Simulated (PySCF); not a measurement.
# C₇H₆O, SMILES `O=Cc1ccccc1`: electronic structure

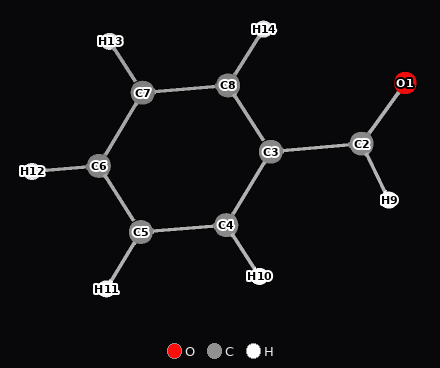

The molecule, with its atoms numbered as below. No frequency check shows the geometry to be a minimum.

Cartesian coordinates (Å):

```
O1      -2.8300   -0.3928    0.0000
C2      -1.9796    0.4604    0.0000
C3      -0.5324    0.2191    0.0000
C4       0.3638    1.2875    0.0000
C5       1.7247    1.0487    0.0000
C6       2.2005   -0.2540    0.0000
C7       1.3156   -1.3220    0.0000
C8      -0.0452   -1.0889    0.0000
H9      -2.2515    1.5357    0.0000
H10     -0.0137    2.3002    0.0000
H11      2.4193    1.8756    0.0000
H12      3.2651   -0.4370    0.0000
H13      1.6921   -2.3341    0.0000
H14     -0.7551   -1.9026    0.0000
```

### 1. Bonding charge

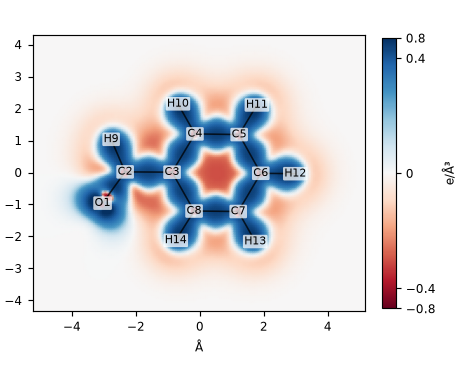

Deformation density (molecule less spherical, spin-averaged free atoms) in the molecular plane; colour scale in e/Å³, logarithmic beyond ±0.1; blue: gain, red: loss.

PySCF calculation, PBE/6-31+G*, gas phase; geometry: GFN2-xTB.

Describe the bonding that the map shows.

Answer. The five largest and four smallest: C8–H14: +0.67 e/Å³ at the bond critical point (bond length 1.08 Å). C6–H12: +0.66 e/Å³ at the bond critical point (bond length 1.08 Å). C7–H13: +0.66 e/Å³ at the bond critical point (bond length 1.08 Å). C5–H11: +0.66 e/Å³ at the bond critical point (bond length 1.08 Å). C4–H10: +0.66 e/Å³ at the bond critical point (bond length 1.08 Å). C3–C4: +0.60 e/Å³ at the bond critical point (bond length 1.39 Å). C3–C8: +0.59 e/Å³ at the bond critical point (bond length 1.40 Å). O1–C2: +0.58 e/Å³ at the bond critical point (bond length 1.21 Å). C2–C3: +0.55 e/Å³ at the bond critical point (bond length 1.47 Å). In all, 3.1 electrons gather in the regions of gain relative to the promolecule.

Where do the Hirshfeld charges lie?

Answer. The highest Hirshfeld charge is on C2 (+0.11 e), the lowest on O1 (−0.23 e).

```tsv
atom	charge (e)
O1	−0.23
C2	+0.11
C3	−0.03
C4	−0.03
C5	−0.04
C6	−0.03
C7	−0.04
C8	−0.03
H9	+0.04
H10	+0.05
H11	+0.05
H12	+0.06
H13	+0.06
H14	+0.06
```

### 2. Local ionisation energy

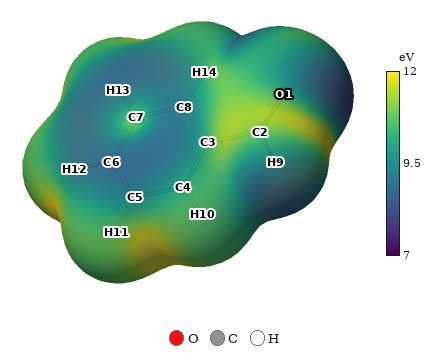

Average local ionisation energy on the surface of electron density 0.001 a.u.

Locate the minima of the map.

Answer. The lowest value is 8.0 eV, 1.9 Å from O1. Further minima include 8.4 eV, 1.4 Å from H9; 8.5 eV, near H14 (1.75 Å) and O1 (1.91 Å); 8.6 eV, off the C7–C8 bond (2.1 to 2.2 Å from its atoms), and at like points elsewhere. For comparison, the highest occupied orbital lies at −5.9 eV.

What volume does the surface enclose, and what is the dipole moment?

Answer. About 142 Å³; the dipole moment is 3.5 D.

### 3. Localised orbitals

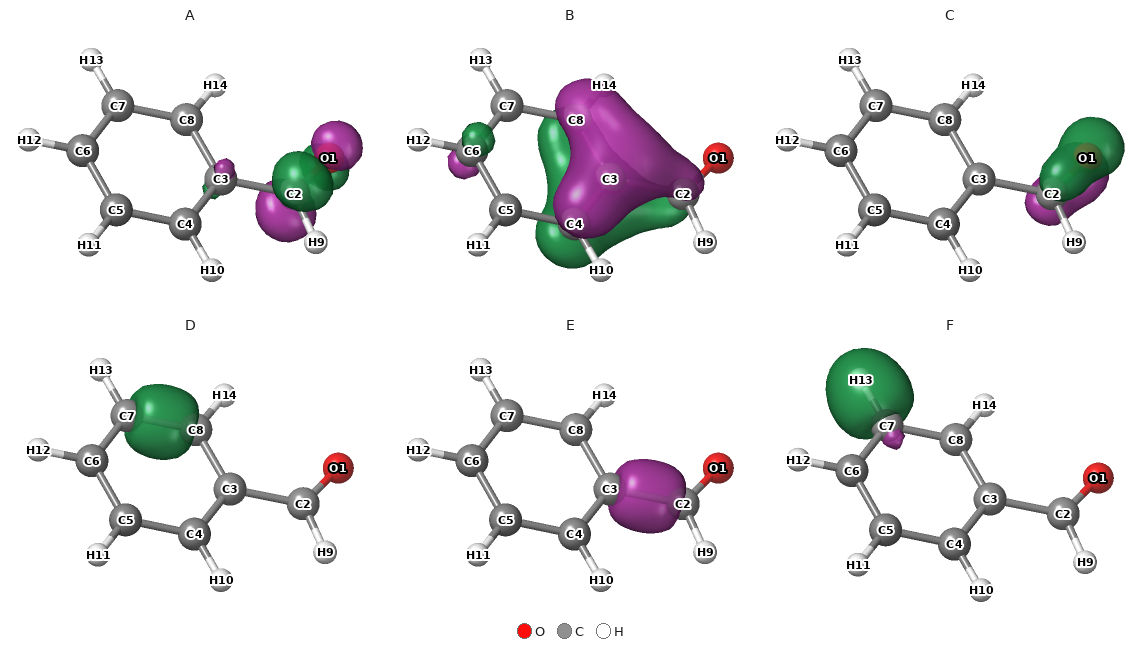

Intrinsic bond orbitals (IBO), occupied and valence-virtual; each surface holds about 70 % of the orbital's density. Energies are diagonal elements of the Fock matrix.

Computed with PySCF, PBE0/6-311+G**, geometry: GFN2-xTB.

Identify each orbital.

Answer. By panel:
- A: π* orbital C2–O1 (C2 61 %, O1 32 %, C3 6 %; 1.0 eV)
- B: delocalised π orbital mainly over C3, C4, C8 and C2 (C3 51 %, C4 20 %, C8 18 %; −9.5 eV)
- C: π bond O1–C2 (O1 66 %, C2 32 %; −10.8 eV)
- D: σ bond C8–C7 (C8 50 %, C7 50 %; −17.4 eV)
- E: σ bond C3–C2 (C3 50 %, C2 49 %; −16.9 eV)
- F: σ bond C7–H13 (C7 58 %, H13 41 %; −14.3 eV)

The PySCF runs shown took 45 s and 48 s on 1 thread of Arm Neoverse V1 (shared host).
